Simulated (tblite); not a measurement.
**Run report: C2H5FO4Si2, geometry relaxation**

System: C2H5FO4Si2.
Method: GFN2-xTB geometry optimisation, gas phase (tblite 0.8.0).

It belongs to a series of runs on one base structure; here: H on C replaced by OCHO.

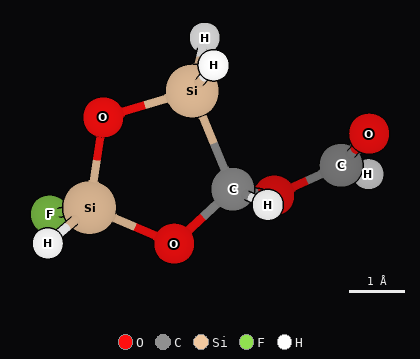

Fig. 1: The structure as given in the input (ball-and-stick view, seen at a tilt).

### Input file
```
{"job": {"kind": "relax", "xc": "GFN2-xTB", "basis": "xTB"}, "charge": 0, "multiplicity": 1}
O      2.841900     0.495600     0.864300
C      2.603400    -0.002000    -0.232100
O      1.436300    -0.529700    -0.626100
C      0.378900    -0.493700     0.355200
O     -0.642900    -1.465800    -0.023100
Si    -2.170200    -0.793700    -0.262800
F     -2.497400    -0.798400    -1.827100
O     -2.023900     0.820900     0.251000
Si    -0.455300     1.275200     0.702800
H      3.342000    -0.100700    -1.030000
H      0.768500    -0.854300     1.326000
H     -3.193600    -1.515300     0.530200
H      0.051700     2.324600    -0.210900
H     -0.440100     1.636700     2.140600
```

The first line tells a small driver script what to run in tblite; the rest is the geometry in Å.

Machine: 1 CPU thread, shared host.

Launch command:
```bash
OMP_NUM_THREADS=1 python <driver script> task.json out
```

### What the program printed
```
step      E/eV     max force
  0    -856.86085    2.394
  1    -857.05304    2.543
  2    -857.18871    1.048
  3    -857.23256    0.677
  4    -857.25840    0.284
  5    -857.26862    0.263
  6    -857.28300    0.355
  7    -857.28925    0.260
  8    -857.29518    0.186
  9    -857.29893    0.152
 10    -857.30149    0.114
 11    -857.30317    0.120
 12    -857.30519    0.125
 13    -857.30745    0.134
 14    -857.30940    0.131
 15    -857.31083    0.098
 16    -857.31208    0.089
 17    -857.31343    0.101
 18    -857.31490    0.116
 19    -857.31650    0.113
 20    -857.31837    0.118
 21    -857.32085    0.137
 22    -857.32439    0.204
 23    -857.32935    0.239
 24    -857.33560    0.215
 25    -857.34216    0.194
 26    -857.34802    0.171
 27    -857.35312    0.213
 28    -857.35800    0.237
 29    -857.36229    0.301
 30    -857.36818    0.211
 31    -857.37457    0.201
 32    -857.38539    0.294
 33    -857.39172    0.264
 34    -857.40310    0.289
 35    -857.40889    0.380
 36    -857.41408    0.170
 37    -857.41760    0.147
 38    -857.42379    0.288
 39    -857.43020    0.360
 40    -857.43828    0.327
 41    -857.44556    0.307
 42    -857.45295    0.259
 43    -857.45831    0.175
 44    -857.45974    0.398
 45    -857.46339    0.230
 46    -857.46523    0.163
 47    -857.46926    0.118
 48    -857.47049    0.166
 49    -857.47308    0.194
 50    -857.47488    0.166
 51    -857.47715    0.104
 52    -857.47876    0.126
 53    -857.48015    0.133
 54    -857.48168    0.111
 55    -857.48378    0.119
 56    -857.48579    0.127
 57    -857.48706    0.126
 58    -857.48797    0.175
 59    -857.48895    0.101
 60    -857.49050    0.061
 61    -857.49125    0.056
 62    -857.49164    0.041
 63    -857.49187    0.035
 64    -857.49223    0.054
 65    -857.49278    0.076
 66    -857.49339    0.076
 67    -857.49383    0.053
 68    -857.49412    0.044
 69    -857.49439    0.039
 70    -857.49472    0.051
 71    -857.49506    0.050
 72    -857.49529    0.032
 73    -857.49541    0.026
 74    -857.49551    0.025
 75    -857.49562    0.028
 76    -857.49576    0.028
 77    -857.49592    0.023
 78    -857.49605    0.026
 79    -857.49615    0.022
 80    -857.49621    0.016
 81    -857.49626    0.016
 82    -857.49631    0.013
 83    -857.49634    0.010
 84    -857.49636    0.009
```

### Trajectory as extended XYZ (Å, eV, eV/Å), 15 of the 85 frames kept, from step=0 to step=84
```
14
Properties=species:S:1:pos:R:3:forces:R:3 step=0 energy=-856.86085
O     2.8419    0.4956    0.8643   -0.6690  -0.8510  -2.0140
C     2.6034   -0.0020   -0.2321   -0.5580   0.3120   1.7230
O     1.4363   -0.5297   -0.6261    0.3070   0.6100   0.9350
C     0.3789   -0.4937    0.3552   -0.7960  -0.8060   0.2030
O    -0.6429   -1.4658   -0.0231   -0.2880   2.3770  -0.0050
Si   -2.1702   -0.7937   -0.2628    0.6770   0.1610   0.8800
F    -2.4974   -0.7984   -1.8271   -0.0160   0.0620   0.2460
O    -2.0239    0.8209    0.2510    1.4410  -1.3750  -0.1340
Si   -0.4553    1.2752    0.7028   -0.7350  -0.2330  -0.5070
H     3.3420   -0.1007   -1.0300    0.0400   0.0010  -0.1380
H     0.7685   -0.8543    1.3260    0.2040  -0.0590  -0.3730
H    -3.1936   -1.5153    0.5302    0.6640   0.5040  -0.5060
H     0.0517    2.3246   -0.2109   -0.2070  -0.4280   0.2060
H    -0.4401    1.6367    2.1406   -0.0640  -0.2760  -0.5160
14
Properties=species:S:1:pos:R:3:forces:R:3 step=6 energy=-857.28300
O     2.8088    0.4922    0.8455   -0.0850   0.0350   0.0780
C     2.5634   -0.0113   -0.2145   -0.0380   0.0610  -0.0540
O     1.4026   -0.5029   -0.5881    0.0730   0.1380   0.0180
C     0.3656   -0.4749    0.4002    0.0180  -0.3550   0.0000
O    -0.6279   -1.3498   -0.0431    0.0150  -0.0460   0.0020
Si   -2.1345   -0.7857   -0.2473    0.1320   0.0990  -0.0300
F    -2.5059   -0.7904   -1.7965   -0.0440   0.0270  -0.0250
O    -1.9461    0.7629    0.2475    0.0010   0.0600  -0.0200
Si   -0.4489    1.2565    0.6836   -0.0590   0.0690  -0.0390
H     3.3021   -0.1113   -1.0282   -0.1130  -0.0580  -0.0200
H     0.7923   -0.8882    1.3228    0.0440  -0.0410   0.0480
H    -3.1414   -1.4773    0.5048    0.0710   0.0290   0.0500
H     0.0279    2.2822   -0.2156    0.0350   0.0140  -0.2140
H    -0.4587    1.5975    2.0871   -0.0510  -0.0320   0.2070
14
Properties=species:S:1:pos:R:3:forces:R:3 step=12 energy=-857.30519
O     2.7869    0.5049    0.8556   -0.0060   0.0340  -0.0510
C     2.5486    0.0073   -0.2096   -0.0540  -0.0370  -0.0190
O     1.3918   -0.4870   -0.5843    0.0270  -0.0100   0.0210
C     0.3654   -0.4959    0.4154    0.0330  -0.0160  -0.0130
O    -0.6240   -1.3605   -0.0464    0.0390   0.0480   0.0670
Si   -2.1180   -0.7694   -0.2569    0.0360   0.0150  -0.0010
F    -2.5164   -0.7778   -1.7967   -0.0150   0.0310  -0.0910
O    -1.9305    0.7745    0.2360    0.0130   0.0770  -0.0230
Si   -0.4355    1.2611    0.6889    0.0190  -0.0540  -0.0040
H     3.2750   -0.1164   -1.0309    0.0030   0.0860   0.0620
H     0.8090   -0.9181    1.3293   -0.0450  -0.0250  -0.0490
H    -3.1047   -1.4579    0.5148   -0.0630  -0.0380   0.1010
H     0.0288    2.2582   -0.2651    0.0140  -0.1080   0.0300
H    -0.4770    1.5764    2.1078   -0.0030  -0.0030  -0.0300
14
Properties=species:S:1:pos:R:3:forces:R:3 step=18 energy=-857.31490
O     2.7624    0.5343    0.8512   -0.0550   0.0280   0.0120
C     2.5357    0.0219   -0.2098   -0.0030   0.0570   0.0130
O     1.3922   -0.4976   -0.5852   -0.0220  -0.0670   0.0600
C     0.3698   -0.5138    0.4199   -0.0750   0.0360   0.0230
O    -0.6344   -1.3603   -0.0326   -0.0160  -0.0900  -0.0720
Si   -2.1217   -0.7559   -0.2622   -0.0150  -0.0230   0.0240
F    -2.5186   -0.7550   -1.8060    0.0050  -0.0120   0.0630
O    -1.9199    0.7930    0.2097    0.0150  -0.0310   0.0280
Si   -0.4236    1.2421    0.6944    0.0230   0.0220  -0.0020
H     3.2716   -0.0793   -1.0213    0.0260   0.0240  -0.0480
H     0.8088   -0.9507    1.3268    0.0160  -0.0080  -0.0210
H    -3.0884   -1.4439    0.5483    0.0080   0.0480  -0.0510
H     0.0515    2.2001   -0.2860    0.0810   0.0220   0.0110
H    -0.4861    1.5647    2.1106    0.0110  -0.0070  -0.0400
14
Properties=species:S:1:pos:R:3:forces:R:3 step=24 energy=-857.33560
O     2.6349    0.6574    0.8398   -0.0400   0.0960  -0.0850
C     2.4823    0.0880   -0.2081   -0.0180  -0.0340   0.0650
O     1.4038   -0.5734   -0.5531    0.1190   0.0780  -0.1590
C     0.3587   -0.5818    0.4309    0.1610  -0.0670  -0.1260
O    -0.6474   -1.4032   -0.0639   -0.0530   0.1100   0.1090
Si   -2.1187   -0.7440   -0.2493   -0.0600  -0.0080  -0.0530
F    -2.5303   -0.7209   -1.7860   -0.0520  -0.0770  -0.0450
O    -1.8838    0.8083    0.1906    0.1070  -0.0990   0.0100
Si   -0.3730    1.2017    0.6756    0.1140  -0.0240   0.0240
H     3.2424    0.0467   -1.0120   -0.1650  -0.0400   0.1200
H     0.7951   -1.0365    1.3285   -0.1310  -0.0360   0.0820
H    -3.0929   -1.3767    0.5933   -0.0320  -0.0030  -0.0370
H     0.2138    2.0944   -0.3061   -0.0210   0.0560  -0.0060
H    -0.4857    1.5394    2.0774    0.0710   0.0470   0.1010
14
Properties=species:S:1:pos:R:3:forces:R:3 step=30 energy=-857.36818
O     2.4996    0.7860    0.8158   -0.0340   0.0610  -0.0920
C     2.4367    0.1415   -0.1983   -0.1110  -0.0940  -0.1260
O     1.4336   -0.6241   -0.5442   -0.0600  -0.0750   0.1840
C     0.3695   -0.6371    0.4188   -0.1050  -0.0720   0.0830
O    -0.6656   -1.4208   -0.0742    0.1320  -0.0530  -0.0790
Si   -2.1277   -0.7356   -0.2547    0.1940   0.0690   0.0100
F    -2.5642   -0.7418   -1.7845   -0.0250  -0.0200  -0.0450
O    -1.8055    0.7924    0.1918   -0.0710   0.1980  -0.0160
Si   -0.2850    1.1704    0.6804   -0.0520   0.0170  -0.0260
H     3.2020    0.1126   -0.9892    0.1070   0.0410   0.1270
H     0.7462   -1.1071    1.3379    0.0800  -0.0200  -0.0970
H    -3.1162   -1.3305    0.5928   -0.0730  -0.0410   0.0240
H     0.3107    2.0558   -0.3101   -0.1230   0.0030   0.0450
H    -0.4347    1.5379    2.0756    0.1400  -0.0140   0.0080
14
Properties=species:S:1:pos:R:3:forces:R:3 step=36 energy=-857.41408
O     2.3221    0.9376    0.7262   -0.0670   0.0740   0.0050
C     2.3732    0.1724   -0.2072    0.0860   0.0540   0.1360
O     1.4625   -0.7065   -0.4952    0.0300  -0.0600   0.0220
C     0.3646   -0.6985    0.4340   -0.0030   0.0690  -0.0270
O    -0.6674   -1.4341   -0.1156   -0.0360  -0.0240   0.0200
Si   -2.1123   -0.6972   -0.2653   -0.0450  -0.0610   0.0130
F    -2.5992   -0.7924   -1.7795    0.0940   0.1160  -0.0100
O    -1.7505    0.8232    0.1723   -0.0390  -0.0750   0.0770
Si   -0.2156    1.1406    0.7009   -0.0040   0.0460  -0.0670
H     3.2124    0.1451   -0.9115    0.0460  -0.0920  -0.0710
H     0.7254   -1.1977    1.3446   -0.0560  -0.0190  -0.0440
H    -3.1329   -1.2906    0.5547    0.0480   0.0500   0.0770
H     0.2880    2.0626   -0.2986   -0.0720   0.0640  -0.0580
H    -0.2711    1.5350    2.0983    0.0180  -0.1420  -0.0720
14
Properties=species:S:1:pos:R:3:forces:R:3 step=42 energy=-857.45295
O     2.2409    1.0328    0.6586    0.0540  -0.1310  -0.2170
C     2.3739    0.1750   -0.1860   -0.0190   0.0910  -0.0110
O     1.5073   -0.7555   -0.4461    0.0050   0.0460  -0.0140
C     0.3631   -0.7058    0.4233   -0.0010  -0.0200  -0.0170
O    -0.6653   -1.4371   -0.1359   -0.0620  -0.0290  -0.1430
Si   -2.1103   -0.6987   -0.2612   -0.1040   0.0020   0.0280
F    -2.5530   -0.7439   -1.7932    0.0080   0.0530   0.0690
O    -1.7689    0.8137    0.2114    0.0760  -0.0880   0.0350
Si   -0.2112    1.1433    0.6642    0.1060  -0.0090   0.0360
H     3.2457    0.0896   -0.8520    0.0310   0.0480   0.1300
H     0.6890   -1.2253    1.3337   -0.0680   0.0980   0.1670
H    -3.1255   -1.2664    0.5868    0.0610  -0.0070  -0.0500
H     0.1773    2.1308   -0.3267   -0.0210  -0.0470  -0.0250
H    -0.1639    1.4470    2.0809   -0.0650  -0.0070   0.0140
14
Properties=species:S:1:pos:R:3:forces:R:3 step=48 energy=-857.47049
O     2.1986    1.0820    0.5893   -0.0280  -0.0440  -0.0340
C     2.3712    0.1729   -0.1914   -0.0390   0.0160  -0.0450
O     1.5275   -0.7856   -0.4217    0.1420   0.0260   0.0820
C     0.3584   -0.7164    0.4128    0.0360  -0.0090  -0.0220
O    -0.6616   -1.4398   -0.1771    0.0430   0.0490   0.0120
Si   -2.1105   -0.6982   -0.2538    0.0390   0.0350  -0.0040
F    -2.5423   -0.7068   -1.7874   -0.0730   0.0330  -0.0120
O    -1.7553    0.7956    0.2491   -0.0190   0.0340   0.0360
Si   -0.1847    1.1400    0.6545   -0.0410  -0.0330   0.0130
H     3.2814    0.0777   -0.7996   -0.0240  -0.0580   0.0150
H     0.6395   -1.2125    1.3559   -0.0220   0.0230  -0.0420
H    -3.1210   -1.2652    0.5923   -0.0050  -0.0680  -0.0060
H     0.1252    2.1477   -0.3433    0.0220  -0.0440  -0.0090
H    -0.1270    1.4082    2.0783   -0.0320   0.0420   0.0150
14
Properties=species:S:1:pos:R:3:forces:R:3 step=54 energy=-857.48168
O     2.1782    1.1106    0.5384    0.0490   0.0460  -0.0380
C     2.3811    0.1695   -0.1952    0.0500  -0.0250   0.0850
O     1.5663   -0.8191   -0.3799   -0.0750   0.0540  -0.0420
C     0.3676   -0.7094    0.4011   -0.0420  -0.0600   0.0580
O    -0.6461   -1.4193   -0.2164    0.0210   0.0100  -0.0340
Si   -2.1029   -0.6912   -0.2504    0.0110   0.0190  -0.0160
F    -2.5734   -0.6523   -1.7715   -0.0380   0.0220  -0.0460
O    -1.7658    0.7899    0.2951    0.0190   0.0090   0.0220
Si   -0.1847    1.1408    0.6559   -0.0050  -0.0070  -0.0230
H     3.3048    0.0448   -0.7736    0.0340   0.0230  -0.0080
H     0.6048   -1.1966    1.3584   -0.0250  -0.0580   0.0340
H    -3.0954   -1.3033    0.5811   -0.0410  -0.0900   0.0500
H     0.1024    2.1279   -0.3667    0.0130   0.0160  -0.0130
H    -0.1376    1.4072    2.0818    0.0270   0.0430  -0.0280
14
Properties=species:S:1:pos:R:3:forces:R:3 step=60 energy=-857.49050
O     2.1802    1.1510    0.4867    0.0070  -0.0560   0.0230
C     2.3962    0.1683   -0.1853   -0.0080   0.0420   0.0010
O     1.5842   -0.8286   -0.3442   -0.0180  -0.0020   0.0410
C     0.3642   -0.7125    0.4053    0.0030   0.0430  -0.0380
O    -0.6385   -1.3971   -0.2595   -0.0270  -0.0290  -0.0250
Si   -2.1071   -0.6886   -0.2509   -0.0220  -0.0230   0.0150
F    -2.6120   -0.6030   -1.7616    0.0170   0.0100   0.0430
O    -1.7730    0.7781    0.3377   -0.0080  -0.0280  -0.0130
Si   -0.1831    1.1415    0.6503    0.0020   0.0470   0.0110
H     3.3328    0.0181   -0.7403   -0.0140  -0.0010   0.0140
H     0.5599   -1.2199    1.3631   -0.0030  -0.0200  -0.0260
H    -3.0752   -1.3642    0.5719    0.0510   0.0150  -0.0250
H     0.0846    2.1237   -0.3854   -0.0150  -0.0290   0.0020
H    -0.1139    1.4328    2.0701    0.0340   0.0300  -0.0240
14
Properties=species:S:1:pos:R:3:forces:R:3 step=66 energy=-857.49339
O     2.1846    1.1596    0.4801   -0.0310   0.0330   0.0610
C     2.4026    0.1674   -0.1736    0.0000  -0.0510  -0.0340
O     1.5915   -0.8323   -0.3232    0.0180  -0.0080  -0.0390
C     0.3597   -0.7078    0.3963   -0.0010  -0.0110   0.0130
O    -0.6331   -1.3848   -0.2958    0.0120   0.0160   0.0120
Si   -2.1070   -0.6923   -0.2474    0.0160   0.0110  -0.0110
F    -2.6304   -0.5653   -1.7468   -0.0170  -0.0080  -0.0220
O    -1.7790    0.7665    0.3632   -0.0200   0.0080   0.0370
Si   -0.1876    1.1458    0.6484    0.0050  -0.0380  -0.0180
H     3.3417   -0.0001   -0.7181    0.0190   0.0200   0.0100
H     0.5292   -1.2281    1.3525   -0.0110   0.0070   0.0010
H    -3.0485   -1.4042    0.5700   -0.0100   0.0000   0.0190
H     0.0654    2.1084   -0.4056    0.0100   0.0140  -0.0360
H    -0.0898    1.4667    2.0580    0.0110   0.0060   0.0080
14
Properties=species:S:1:pos:R:3:forces:R:3 step=72 energy=-857.49529
O     2.1735    1.1451    0.5133    0.0150  -0.0150  -0.0100
C     2.3973    0.1685   -0.1649    0.0030   0.0280   0.0150
O     1.5893   -0.8292   -0.3351   -0.0050   0.0040  -0.0040
C     0.3580   -0.7122    0.3905    0.0090  -0.0090  -0.0080
O    -0.6355   -1.3848   -0.3027   -0.0020   0.0070   0.0020
Si   -2.1084   -0.6898   -0.2478    0.0020   0.0060   0.0100
F    -2.6359   -0.5626   -1.7467   -0.0070  -0.0070   0.0220
O    -1.7796    0.7647    0.3734    0.0120   0.0060   0.0010
Si   -0.1835    1.1414    0.6433    0.0010   0.0100  -0.0080
H     3.3378    0.0241   -0.7140    0.0020  -0.0040   0.0220
H     0.5286   -1.2342    1.3455    0.0060   0.0040  -0.0170
H    -3.0389   -1.4016    0.5835   -0.0180   0.0010  -0.0110
H     0.0782    2.0864   -0.4285   -0.0150  -0.0170   0.0010
H    -0.0815    1.4838    2.0482   -0.0040  -0.0130  -0.0150
14
Properties=species:S:1:pos:R:3:forces:R:3 step=78 energy=-857.49605
O     2.1705    1.1479    0.5151   -0.0040   0.0100   0.0060
C     2.4008    0.1696   -0.1578    0.0020  -0.0040  -0.0010
O     1.5941   -0.8278   -0.3370   -0.0010   0.0020   0.0000
C     0.3592   -0.7120    0.3821   -0.0070   0.0150  -0.0040
O    -0.6360   -1.3796   -0.3128   -0.0030  -0.0010  -0.0150
Si   -2.1093   -0.6864   -0.2415   -0.0180  -0.0190   0.0000
F    -2.6465   -0.5562   -1.7363   -0.0060   0.0060   0.0030
O    -1.7796    0.7638    0.3883   -0.0040  -0.0150  -0.0130
Si   -0.1801    1.1406    0.6372   -0.0030   0.0070   0.0100
H     3.3490    0.0231   -0.6916    0.0110  -0.0090   0.0010
H     0.5242   -1.2361    1.3361    0.0210  -0.0040   0.0050
H    -3.0405   -1.4068    0.5818   -0.0030   0.0070   0.0050
H     0.0654    2.0758   -0.4456    0.0130   0.0010  -0.0080
H    -0.0719    1.4835    2.0401    0.0010   0.0030   0.0110
14
Properties=species:S:1:pos:R:3:forces:R:3 step=84 energy=-857.49636
O     2.1750    1.1449    0.5249   -0.0010   0.0010  -0.0010
C     2.4030    0.1708   -0.1551    0.0020   0.0000   0.0020
O     1.5929   -0.8223   -0.3434    0.0000   0.0040  -0.0020
C     0.3594   -0.7100    0.3792   -0.0010  -0.0010  -0.0030
O    -0.6366   -1.3786   -0.3145    0.0000  -0.0050   0.0010
Si   -2.1120   -0.6895   -0.2399    0.0030   0.0030  -0.0030
F    -2.6533   -0.5555   -1.7328   -0.0060  -0.0030  -0.0020
O    -1.7811    0.7622    0.3866   -0.0030   0.0010   0.0020
Si   -0.1826    1.1414    0.6370   -0.0010  -0.0060  -0.0010
H     3.3522    0.0236   -0.6879    0.0010  -0.0030   0.0030
H     0.5312   -1.2360    1.3313   -0.0010   0.0030  -0.0010
H    -3.0445   -1.4068    0.5849    0.0080   0.0040   0.0030
H     0.0718    2.0681   -0.4520    0.0020   0.0010   0.0060
H    -0.0760    1.4873    2.0398   -0.0010   0.0000  -0.0040
```

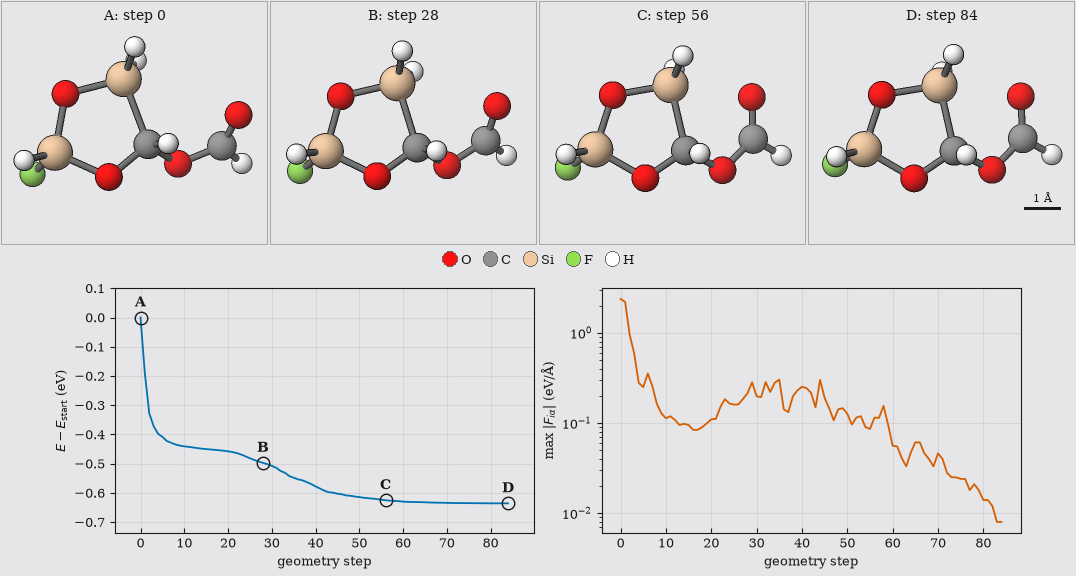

Fig. 2: Frames of the relaxation (ball-and-stick view, seen at a tilt) above the curves, on which the letters mark them (steps are counted from 0).

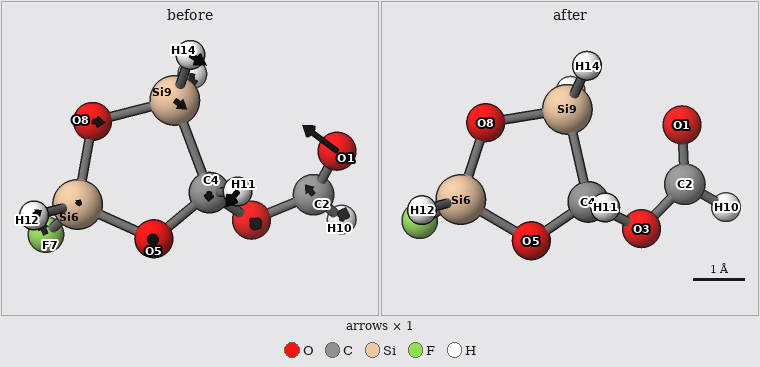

Fig. 3: Before (left) and after (right) the relaxation, at one scale (ball-and-stick view, seen at a tilt). The black arrows give the displacements, at true length. O1 moves most after the best rigid fit: 0.99 Å. By element the largest moves are O 0.99 Å, H 0.45 Å, Si 0.31 Å, F 0.30 Å, C 0.27 Å. Among the contacts that change: Si6–O8 1.701 → 1.615 Å, C4–O5 1.460 → 1.386 Å, O5–Si6 1.686 → 1.630 Å, Si6–H12 1.482 → 1.437 Å. Among the angles that change: H13–Si9–H14 115.0° → 124.1°, O8–Si9–H13 110.0° → 101.6°, Si9–C4–H11 106.5° → 112.5°. After 84 geometry steps the energy has fallen by 0.636 eV. Largest force component: 2.4 eV/Å at the start, 0.008 eV/Å at the end. (Atoms are counted from 1 in the order of the input.)

### Results in brief

- outcome: converged
- total energy: −857.4964 eV
- wall time: 0.71 s
- peak memory: 0.18 GiB

Hardware used: one thread of Arm Neoverse V1. The machine was shared with other jobs.
